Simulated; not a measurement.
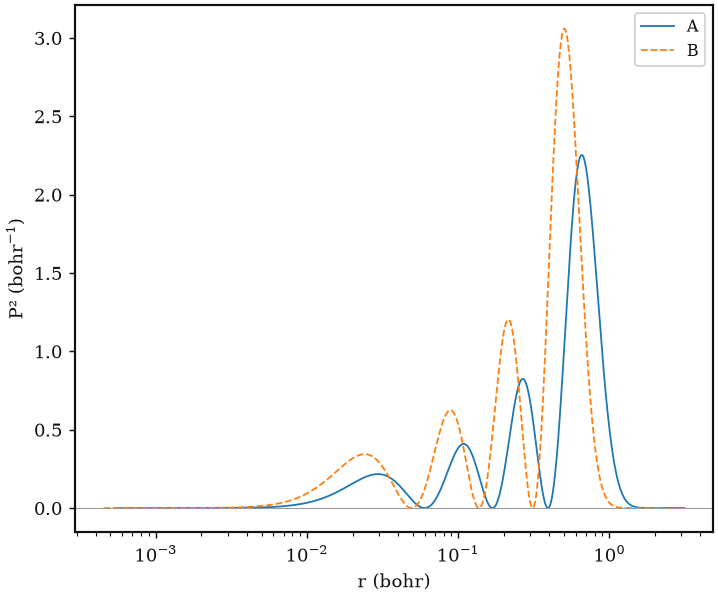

Two nuclei with the same 71 electrons, [Xe] 4f14 5d1 6s2 (open shells shared over both j by 2j + 1), were computed: Am²⁴⁺; Rg⁴⁰⁺. Method: Dirac Kohn-Sham, LDA (Slater exchange, Perdew-Wang correlation), spin-unpolarised, spherical densities, finite nucleus; computed with the in-house radial solver.

The plot shows P² of the 5p3/2 orbital in both runs (large components where relativistic).

> Assign A and B.

A is Am²⁴⁺ (⟨r⟩ = 0.672 bohr, eigenvalue −755.1 eV); B is Rg⁴⁰⁺ (⟨r⟩ = 0.504 bohr, eigenvalue −1635 eV). The larger nuclear charge pulls the orbital in.

Run times: of two timed runs behind this, the shorter took 0.13 s of wall time and the longer 0.14 s, on one thread of Arm Neoverse V2. The hosts were shared with other jobs, which can slow a run.
